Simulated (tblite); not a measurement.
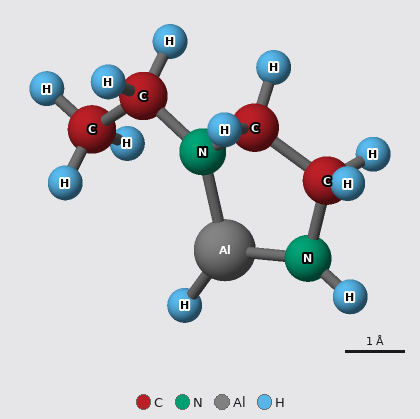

The structure (ball-and-stick view, seen at a tilt). Sticks mark near contacts.

## Relaxed scan of C$_{4}$H$_{11}$AlN$_{2}$

System: C$_{4}$H$_{11}$AlN$_{2}$.
Method: GFN2-xTB relaxed scan under a harmonic restraint, gas phase (tblite 0.8.0).

## Input
```
{"job": {"xc": "GFN2-xTB", "basis": "xTB", "coordinate": [["t", [16, 4, 6, 5], 0.3333333333333333], ["t", [4, 6, 16, 5], 0.3333333333333333], ["t", [6, 16, 4, 5], 0.3333333333333333]], "kind": "drive"}, "charge": 0, "multiplicity": 1}
C      2.571063     0.286744     0.018319
C      1.460682    -0.641978    -0.444070
N      0.188554    -0.094937    -0.036878
C     -0.963118    -0.917195    -0.383433
C     -2.270275    -0.112314    -0.228377
N     -2.115027     0.925944     0.798558
Al    -0.378650     1.273487     0.968322
H      2.536286     0.376247     1.104389
H      2.413346     1.276575    -0.409801
H      3.547104    -0.085732    -0.282753
H      1.494555    -0.750733    -1.540447
H      1.607267    -1.644921    -0.012290
H     -1.003628    -1.809013     0.259543
H     -0.882706    -1.269656    -1.421431
H     -3.080418    -0.802073     0.036361
H     -2.524338     0.339509    -1.196723
H     -3.010549     1.307774     1.069039
H      0.401092     2.348588     1.690014
```

The first line tells a small driver script what to run in tblite; the rest is the geometry in Å.

Hardware: 1 CPU thread, shared host.

Run as:
```bash
OMP_NUM_THREADS=1 python <driver script> task.json out
```

## Log
```
point  coordinate     E/eV
  0      5.000     -574.56193
  1      3.400     -574.56111
  2      1.800     -574.55961
  3      0.200     -574.55777
  4     -1.400     -574.55540
  5     -3.000     -574.55255
  6     -4.700     -574.54910
  7     -6.300     -574.54495
```

## Key numbers

```csv
quantity,value
outcome,converged
peak memory,0.19 GiB
```

Timing: the tblite run behind this (18 atoms in its input) took 0.38 s of wall time on one thread of Intel Xeon Platinum 8581C. The machine was shared with other jobs, which can slow a run.
